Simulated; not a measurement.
# Dielectric response of GaP (110) films, part 4 of 5

How well do thin zincblende GaP (110) films screen a perpendicular field?

Plane-wave DFT, PBE, built-in PAW (the session's first sound run).

So far, gap on the k-mesh (eV): step 2 (relaxing the film, 10 atoms, units 5) 0.972; step 11 (single point on the relaxed film, 16 atoms, units 8) 1.10; step 12 (single point, 16 atoms, units 8, field 0.05 V/Å) 1.07; step 13 (atoms held, 16 atoms, units 8, field -0.05 V/Å) 1.07; step 15 (relaxing the film, 24 atoms, units 12) 1.08.

## 17. Single point on the relaxed film, 24 atoms, units 12

The next thickness, treated alike, so that differences show the interior and the faces cancel.

File input.yaml:

```yaml
crystal:
  lattice:
    - [3.85373196, 0.0, 0.0]
    - [0.0, 5.45, 0.0]
    - [0.0, 0.0, 39.1955257661]
  atoms:
    - { symbol: Ga, position: [0.5, 0.5607893207, 0.2359191941] }
    - { symbol: P, position: [0.0, 0.7717989862, 0.2196943071] }
    - { symbol: Ga, position: [0.0, -0.0126880592, 0.2730468654] }
    - { symbol: P, position: [0.5, 0.2405134967, 0.2757872582] }
    - { symbol: Ga, position: [0.5, 0.491737028, 0.3259164583] }
    - { symbol: P, position: [0.0, 0.7455238383, 0.3245365341] }
    - { symbol: Ga, position: [0.0, -0.0096831238, 0.3747857465] }
    - { symbol: P, position: [0.5, 0.2426083497, 0.3754850353] }
    - { symbol: Ga, position: [0.5, 0.4914523729, 0.4252904011] }
    - { symbol: P, position: [0.0, 0.7435246377, 0.4249412967] }
    - { symbol: Ga, position: [0.0, -0.0088486209, 0.4749093729] }
    - { symbol: P, position: [0.5, 0.2432721004, 0.4751456294] }
    - { symbol: Ga, position: [0.5, 0.4911513709, 0.5250906228] }
    - { symbol: P, position: [0.0, 0.7432720928, 0.5248543749] }
    - { symbol: Ga, position: [0.0, -0.0085476506, 0.5747095949] }
    - { symbol: P, position: [0.5, 0.2435246141, 0.5750587074] }
    - { symbol: Ga, position: [0.5, 0.4903168328, 0.6252142491] }
    - { symbol: P, position: [0.0, 0.74260831, 0.6245149688] }
    - { symbol: Ga, position: [0.0, -0.0082630375, 0.6740835397] }
    - { symbol: P, position: [0.5, 0.2455237754, 0.6754634687] }
    - { symbol: Ga, position: [0.5, 0.4873118436, 0.7269531292] }
    - { symbol: P, position: [0.0, 0.740513412, 0.7242127464] }
    - { symbol: Ga, position: [0.0, 0.0607892209, 0.7640808069] }
    - { symbol: P, position: [0.5, 0.2717988887, 0.7803056922] }
kpoints:
  mp_grid: { grid: [8, 6, 1] }
hamiltonian:
  xc: pbe
scf:
  occupations: { method: fixed }
  convergence: { dr2_threshold: 1.0e-09 }
efield:
  axis: 3
  dipole_correction: true
  ramp_position: 0.97
  ramp_width: 0.06
output:
  eigenvalues: true
  dos: { projected: true, e_range: [-7, 7] }
  write_potential: true
  write_density: true
  volumetric_format: npy
checkpoint:
  write: end12.run
  compress: false
  write_wavefunctions: false
```

Launch:

```sh
$ dft run input.yaml --threads 4 --pin off --max-ram 8192MiB --backend cpu --events-out ev --progress --plain --runs-dir out
```

Numbers of over 12 decimals in the logs are rounded to 6 here.

What it wrote:

```text
[...]
Crystal: 24 atoms, lattice volume = 823.217 Å³
Basis set: ecut = 420 eV, 16085 PW (Γ)
Bands: 132, of which v1, the nominal top of the filled ones, is band 108 counted from 1 (107 counted from 0)
Symmetry: 2 space group operations
k-points: 20 of 48 (time reversal used)
[...]
k-point 0: bands = [... 104 lower, 1.8778, 1.9244, 2.0008, 2.0574, 3.7407, 3.7453, 3.9006, 3.9164, ... 20 higher]
  k-point 1: bands = [... 104 lower, 1.7111, 1.7452, 1.7587, 1.7621, 3.6826, 3.8967, 4.1500, 4.2029, ... 20 higher]
  k-point 2: bands = [... 104 lower, 1.2372, 1.2421, 1.3988, 1.4220, 3.6945, 3.8035, 4.0149, 4.0336, ... 20 higher]
  k-point 19: bands = [... 104 lower, 0.8832, 0.8832, 1.2325, 1.2325, 3.4918, 3.4918, 4.1502, 4.1502, ... 20 higher]
[key lines of the parts left out:]
SCF converged after 12 iterations
Free energy (F): -54472.675923 eV
Fermi energy:    2.057442 eV
Dipole field:    D = -0.000003 V/Å  (p = -0.000012 e·Å, saw-weighted, corrected)
Work function:   Φ+ = 5.2201 eV   Φ− = 5.2200 eV
```

Elapsed: 1.8 min, on 4 threads of Arm Neoverse V2, shared host; peak memory 3.6 GiB.

Running mean over 1.927 Å of the planar mean; the ramp of the sawtooth is left out. Table of electron's electrostatic potential energy less the highest filled level by z:

```
z (Å)  electron's electrostatic potential energy less the highest filled level (eV)
  5.0                                                                          5.22
  7.5                                                                          2.84
 10.0                                                                         -3.89
 12.5                                                                         -3.47
 15.0                                                                         -3.55
 17.5                                                                         -3.47
 20.0                                                                         -3.51
 22.5                                                                         -3.58
 25.0                                                                         -3.51
 27.5                                                                         -3.42
 30.0                                                                         -3.22
 32.5                                                                          4.92
 35.0                                                                          5.22
```

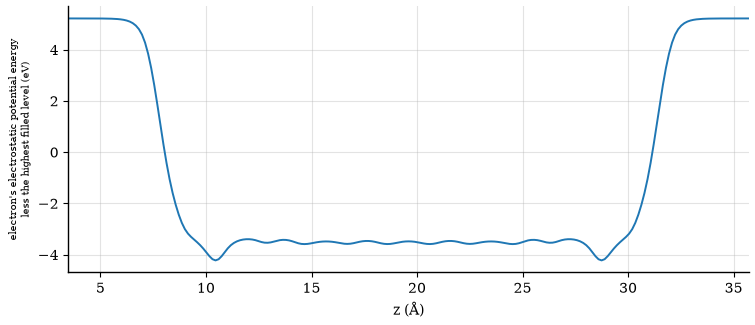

Electron's electrostatic potential energy less the highest filled level against z.

The gap is 1.08 eV, with the valence edge 5.22 eV and the conduction edge 4.14 eV under the upper vacuum level.

## 18. Atoms held, 24 atoms, units 12, field 0.05 V/Å

input.yaml, as its differences from that of step 17:

```diff
@@ -36,3 +36,3 @@
   occupations: { method: fixed }
-  convergence: { dr2_threshold: 1.0e-09 }
+  convergence: { dr2_threshold: 1.0e-10 }
 efield:
@@ -42,5 +42,4 @@
   ramp_width: 0.06
+  amplitude: 0.05
 output:
-  eigenvalues: true
-  dos: { projected: true, e_range: [-7, 7] }
   write_potential: true
@@ -48,5 +47 @@
   volumetric_format: npy
-checkpoint:
-  write: end12.run
-  compress: false
-  write_wavefunctions: false
```

What it wrote:

```text
[...]
Crystal: 24 atoms, lattice volume = 823.217 Å³
Basis set: ecut = 420 eV, 16085 PW (Γ)
Bands: 132, of which v1, the nominal top of the filled ones, is band 108 counted from 1 (107 counted from 0)
Symmetry: 2 space group operations
k-points: 20 of 48 (time reversal used)
[...]
k-point 0: bands = [... 104 lower, 1.8762, 1.9271, 1.9962, 2.0662, 3.7258, 3.7542, 3.8832, 3.9335, ... 20 higher]
  k-point 1: bands = [... 104 lower, 1.7064, 1.7315, 1.7657, 1.7828, 3.6783, 3.8982, 4.1485, 4.1790, ... 20 higher]
  k-point 2: bands = [... 104 lower, 1.2187, 1.2809, 1.3723, 1.4494, 3.6826, 3.8143, 4.0102, 4.0342, ... 20 higher]
  k-point 19: bands = [... 104 lower, 0.8665, 0.9042, 1.1909, 1.2743, 3.4586, 3.5236, 4.1455, 4.1548, ... 20 higher]
[key lines of the parts left out:]
SCF converged after 16 iterations
Free energy (F): -54472.679118 eV
Fermi energy:    2.066224 eV
Dipole field:    D = 0.028088 V/Å  (p = 0.127782 e·Å, saw-weighted, corrected)
```

Run time: 1.9 min. Hardware: 4 threads; peak memory 3.6 GiB; 7.7 min of CPU time.

The dipole is 0.128 e·Å, and the gap on the mesh 1.031 eV.

## 19. Atoms held, 24 atoms, units 12, field -0.05 V/Å

input.yaml, as its differences from that of step 18:

```diff
@@ -42,3 +42,3 @@
   ramp_width: 0.06
-  amplitude: 0.05
+  amplitude: -0.05
 output:
```

What it wrote:

```text
[...]
Crystal: 24 atoms, lattice volume = 823.217 Å³
Basis set: ecut = 420 eV, 16085 PW (Γ)
Bands: 132, of which v1, the nominal top of the filled ones, is band 108 counted from 1 (107 counted from 0)
Symmetry: 2 space group operations
k-points: 20 of 48 (time reversal used)
[...]
k-point 0: bands = [... 104 lower, 1.8762, 1.9271, 1.9962, 2.0662, 3.7258, 3.7542, 3.8832, 3.9335, ... 20 higher]
  k-point 1: bands = [... 104 lower, 1.7064, 1.7315, 1.7657, 1.7828, 3.6783, 3.8982, 4.1485, 4.1790, ... 20 higher]
  k-point 2: bands = [... 104 lower, 1.2187, 1.2809, 1.3723, 1.4494, 3.6826, 3.8143, 4.0102, 4.0342, ... 20 higher]
  k-point 19: bands = [... 104 lower, 0.8665, 0.9042, 1.1910, 1.2743, 3.4586, 3.5236, 4.1455, 4.1548, ... 20 higher]
[key lines of the parts left out:]
SCF converged after 16 iterations
Free energy (F): -54472.679118 eV
Fermi energy:    2.066223 eV
Dipole field:    D = -0.028088 V/Å  (p = -0.127784 e·Å, saw-weighted, corrected)
```

Run time: 1.9 min. Hardware: 4 threads; peak memory 3.6 GiB; 7.7 min of CPU time.

The dipole is -0.128 e·Å, and the gap on the mesh 1.031 eV.

## 20. Response with the atoms held, 24 atoms, units 12

This step: plane-wave DFT, PBE, built-in PAW; response to a field along the normal, atoms held.

Local field over the applied field, running mean. From the potentials at -0.05 and 0.05 V/Å; running mean over 1.927 Å, taken twice. Table of local field over applied field by z:

```
z (Å)  local field over applied field
    4                           0.999
    6                           0.926
    8                           0.397
   10                          0.0785
   12                          0.0893
   14                          0.0905
   16                          0.0929
   18                          0.0931
   20                          0.0933
   22                          0.0929
   24                          0.0928
   26                          0.0883
   28                          0.0874
   30                           0.124
   32                           0.662
   34                           0.983
```

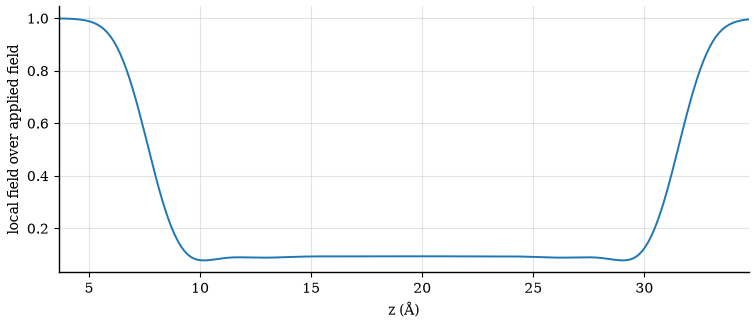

Local field over applied field, plotted against z.

The induced dipole is that of a conductor 22.02 Å thick.

## 21. Relaxing in the field, 24 atoms, units 12, field 0.05 V/Å

This step: plane-wave DFT, PBE, built-in PAW.

The same pair of relaxations in the field for this thickness.

input.yaml, as its differences from that of step 19:

```diff
@@ -42,3 +42,6 @@
   ramp_width: 0.06
-  amplitude: -0.05
+  amplitude: 0.05
+relax:
+  f_tol: 0.0006
+  max_steps: 70
 output:
```

What it wrote:

```text
[...]
Crystal: 24 atoms, lattice volume = 823.217 Å³
Basis set: ecut = 420 eV, 16085 PW (Γ), exchange–correlation on 54×80×540 points (8 copies of the dense FFT grid, shifted against one another)
Bands: 132, of which v1, the nominal top of the filled ones, is band 108 counted from 1 (107 counted from 0)
Symmetry: 2 space group operations
k-points: 20 of 48 (time reversal used)
[...]
- { symbol: P, position: [0.5, 0.243523, 0.575049] }
    - { symbol: Ga, position: [0.5, 0.490334, 0.625227] }
    - { symbol: P, position: [0, 0.742636, 0.624509] }
    - { symbol: Ga, position: [0, -0.00819483, 0.674097] }
    - { symbol: P, position: [0.5, 0.245585, 0.675456] }
    - { symbol: Ga, position: [0.5, 0.487406, 0.726962] }
    - { symbol: P, position: [0, 0.740632, 0.724209] }
    - { symbol: Ga, position: [0, 0.060985, 0.764086] }
    - { symbol: P, position: [0.5, 0.272003, 0.780295] }
[key lines of the parts left out:]
SCF converged after 9 iterations
Free energy (F): -54472.679176 eV
Fermi energy:    2.063314 eV
Dipole field:    D = 0.028570 V/Å  (p = 0.129975 e·Å, saw-weighted, corrected)
```

Run time: 3.6 min. Hardware: 4 threads; peak memory 2.9 GiB; 14 min of CPU time.

No atom moved by 0.005 Å in the relaxation.

The relaxation took 3 steps and lowered the energy by 5.7e-5 eV; the largest force on the free atoms ends at 4.1e-4 eV/Å.

The dipole is 0.130 e·Å, and the gap on the mesh 1.041 eV.

## 22. Field on, atoms free, 24 atoms, units 12, field -0.05 V/Å

The opposite sign, again from the field-free geometry; the difference of the two cancels what relaxes without a field.

input.yaml, as its differences from that of step 21:

```diff
@@ -42,3 +42,3 @@
   ramp_width: 0.06
-  amplitude: 0.05
+  amplitude: -0.05
 relax:
```

What it wrote:

```text
[...]
Crystal: 24 atoms, lattice volume = 823.217 Å³
Basis set: ecut = 420 eV, 16085 PW (Γ), exchange–correlation on 54×80×540 points (8 copies of the dense FFT grid, shifted against one another)
Bands: 132, of which v1, the nominal top of the filled ones, is band 108 counted from 1 (107 counted from 0)
Symmetry: 2 space group operations
k-points: 20 of 48 (time reversal used)
[...]
- { symbol: P, position: [0.5, 0.243491, 0.575075] }
    - { symbol: Ga, position: [0.5, 0.490271, 0.625211] }
    - { symbol: P, position: [0, 0.742575, 0.624527] }
    - { symbol: Ga, position: [0, -0.00829909, 0.674072] }
    - { symbol: P, position: [0.5, 0.245471, 0.675485] }
    - { symbol: Ga, position: [0.5, 0.487270, 0.726943] }
    - { symbol: P, position: [0, 0.740447, 0.724223] }
    - { symbol: Ga, position: [0, 0.060643, 0.764063] }
    - { symbol: P, position: [0.5, 0.271612, 0.780315] }
[key lines of the parts left out:]
SCF converged after 9 iterations
Free energy (F): -54472.679176 eV
Fermi energy:    2.063314 eV
Dipole field:    D = -0.028570 V/Å  (p = -0.129976 e·Å, saw-weighted, corrected)
```

The job ended after 3.7 min (4 threads; peak memory 2.9 GiB; 15 min of CPU time).

No atom moved by 0.005 Å in the relaxation.

The relaxation took 3 steps and lowered the energy by 5.7e-5 eV; the largest force on the free atoms ends at 4.1e-4 eV/Å.

The dipole is -0.130 e·Å, and the gap on the mesh 1.041 eV.

## 23. Response with the atoms relaxed, 24 atoms, units 12

This step: plane-wave DFT, PBE, built-in PAW; response to a field along the normal, atoms relaxed.

Numbers from this step:

| Quantity | Value |
| --- | --- |
| equivalent conductor thickness p/(ε₀AE) | 22.40 Å |
| inner field over outer field | 0.07739 |
| local ε in the middle | 12.92 |

Local field over the applied field, running mean. From the potentials at -0.05 and 0.05 V/Å; running mean over 1.927 Å, taken twice. Local field over applied field against z:

```
z (Å)  local field over applied field
    4                           0.999
    6                           0.921
    8                           0.409
   10                          0.0400
   12                          0.0826
   14                          0.0714
   16                          0.0785
   18                          0.0752
   20                          0.0778
   22                          0.0757
   24                          0.0770
   26                          0.0757
   28                          0.0708
   30                           0.102
   32                           0.663
   34                           0.982
```

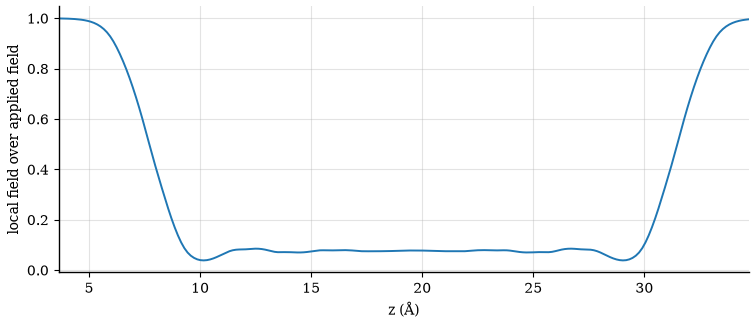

Local field over applied field, plotted against z.

The induced dipole is that of a conductor 22.40 Å thick.

## 24. Electronic ε from the series

This step: plane-wave DFT, PBE, built-in PAW; permittivity from the thickness series, atoms held.

Each added layer adds t(1 − 1/ε) to the dipole term, so the slope against thickness gives ε without a choice of where the film ends.

This step gave:

* slope: 0.9065
* intercept of the fit: 2.101 Å
* ε of the interior: 10.69

Table of equivalent conductor thickness by distance between the outer atoms:

```
distance between the outer atoms (Å)  equivalent conductor thickness (Å)
                                8.26                                9.59
                               14.15                                14.9
                               21.97                                22.0
```

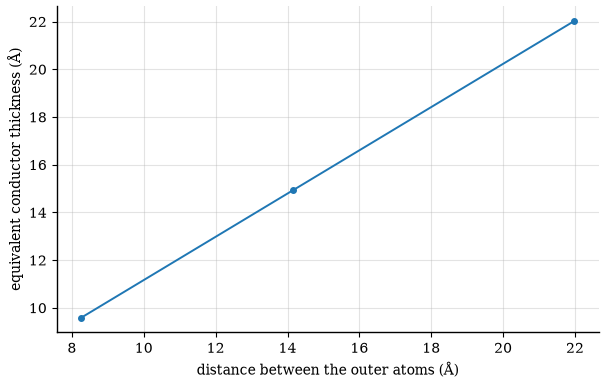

Equivalent conductor thickness against distance between the outer atoms.

By hand, from the thinnest and the thickest film: slope = (22.018 − 9.588) / (21.973 − 8.260) = 0.906, so ε = 1/(1 − 0.906) = 10.7.

## 25. Static ε from the series

This step: plane-wave DFT, PBE, built-in PAW; permittivity from the thickness series, atoms relaxed.

The same fit for the relaxed films. The nearer its slope lies to 1, the more ε hangs on small errors.

Numbers from this step:

```yaml
slope: 0.9224
intercept_of_the_fit: 2.128 Å
eps_of_the_interior: 12.88
```

Equivalent conductor thickness against distance between the outer atoms:

```
distance between the outer atoms (Å)  equivalent conductor thickness (Å)
                                8.26                                9.75
                               21.97                                22.4
```

By hand, from the thinnest and the thickest film: slope = (22.396 − 9.748) / (21.973 − 8.261) = 0.922, so ε = 1/(1 − 0.922) = 12.9. One nm of such a film has the capacitance of 3.9/12.9 = 0.30 nm of SiO₂ (its equivalent oxide thickness).

## 26. The bulk crystal

This step: plane-wave DFT, PBE, built-in PAW.

System of this step: zincblende GaP. It takes space group F-43m (No. 216, cubic). Conventional cell: a = 5.450 Å, b = 5.450 Å, c = 5.450 Å, α = 90.00°, β = 90.00°, γ = 90.00°. Ga has 4 P at 2.36 Å nearest. Nearest to P lie 4 Ga at 2.36 Å. Farther neighbours are not listed.

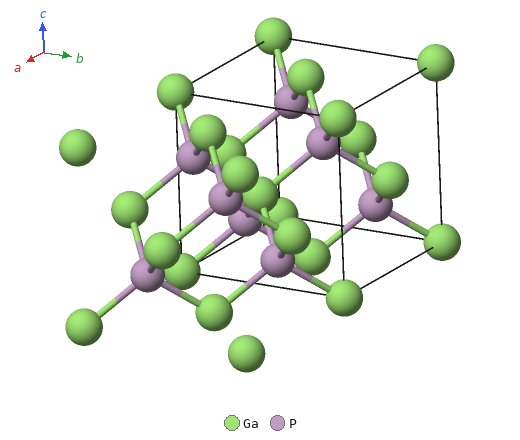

The cell of this step (gallium green, phosphorus pink). Bonds to atoms that aren't drawn are left out. 2×1×1 conventional cells are drawn. Some periodic images of atoms are drawn too.

Band edges are better read in the bulk than in a thin slab, where confinement and surface states shift them. The bulk run gives them against its mean potential.

File input.yaml:

```yaml
crystal:
  lattice:
    - [0.0, 2.725, 2.725]
    - [2.725, 0.0, 2.725]
    - [2.725, 2.725, 0.0]
  atoms:
    - { symbol: Ga, position: [0.0, 0.0, 0.0] }
    - { symbol: P, position: [0.25, 0.25, 0.25] }
kpoints:
  mp_grid: { grid: [10, 10, 10] }
  band_path: { path: [VBM, CBM], npoints: 1 }
hamiltonian:
  xc: pbe
scf:
  occupations: { method: fixed }
  convergence: { dr2_threshold: 1.0e-09 }
output:
  eigenvalues: true
checkpoint:
  write: bulk.run
  compress: false
  write_wavefunctions: false
```

What it wrote:

```text
[...]
Crystal: 2 atoms, lattice volume = 40.470 Å³
Basis set: ecut = 420 eV, 749 PW (Γ)
Bands: 13, of which v1, the nominal top of the filled ones, is band 9 counted from 1 (8 counted from 0)
Symmetry: 24 space group operations
[...]
k-points: 47 of 1000 (time reversal used)
[...]
SCF iter   1: F=—  HF=-4539.550749 eV  |F-HF|=—  |Δ(HF+E_count)|=         —  Δρ=1.61e-3  dr2=1.44e-3  ethr=1.77e-3  ⟨swp⟩=5.0  Hψ=3229  notcnv=0  defer=85
[...]
SCF iter   8: F=-4539.549709 eV  HF=-4539.549709 eV  |F-HF|=8.46e-11  |Δ(HF+E_count)|=  8.27e-10  Δρ=6.34e-7  dr2=7.82e-11  ethr=5.56e-12  ⟨swp⟩=5.9  Hψ=2712  notcnv=0
SCF 1 converged in 8 iterations: F = -4539.549709 eV  dr2 = 7.82e-11
[...]
SCF converged after 8 iterations
Free energy (F): -4539.549709 eV
[...]
Internal energy: -4539.549709 eV  (E = F + TS)
E sigma→0 (E₀):  -4539.549709 eV
Fermi energy:    7.088194 eV
[...]
--- Band table (eV; the first three rows and the last of 47) ---
  k-point 0: bands = [... 5 lower, -5.4060, 7.0882, 7.0882, 7.0882, 8.9191, 10.9740, 10.9740, 10.9740]
  k-point 1: bands = [... 5 lower, -5.2757, 5.9044, 6.9337, 6.9337, 9.4874, 11.2106, 11.2106, 11.3002]
  k-point 2: bands = [... 5 lower, -4.8983, 4.0960, 6.5987, 6.5987, 9.4143, 11.6688, 11.6688, 12.6289]
  k-point 46: bands = [... 5 lower, -2.3562, 0.5176, 3.5880, 3.7263, 11.1753, 11.3383, 13.8957, 13.9141]
```

Run time: 1.4 s. Hardware: 4 threads; peak memory 0.31 GiB.

This step gave:

```
gap on the k-mesh                  : 1.605 eV
gap along the path                 : 1.592 eV
smallest direct gap along the path : 1.831 eV
gap, the smaller of path and mesh  : 1.592 eV
```

The gap is 1.59 eV.

(Continued in part 5 of 5.)

[Logs are printed without paths, hosts, clocks, repeated set-up lines and the standing remarks that a program may print on its own settings, such as how far it seeks lower states.]

[Hosts, paths, dates, database ids (printed as entryN), source tags and the programs' standing remarks are cut or masked in the printed files.]

[Maps of the electrostatic potential energy from the program leave out the sawtooth potential of an applied field or a dipole correction, so their vacuum need not be flat; planar profiles and work functions include it.]
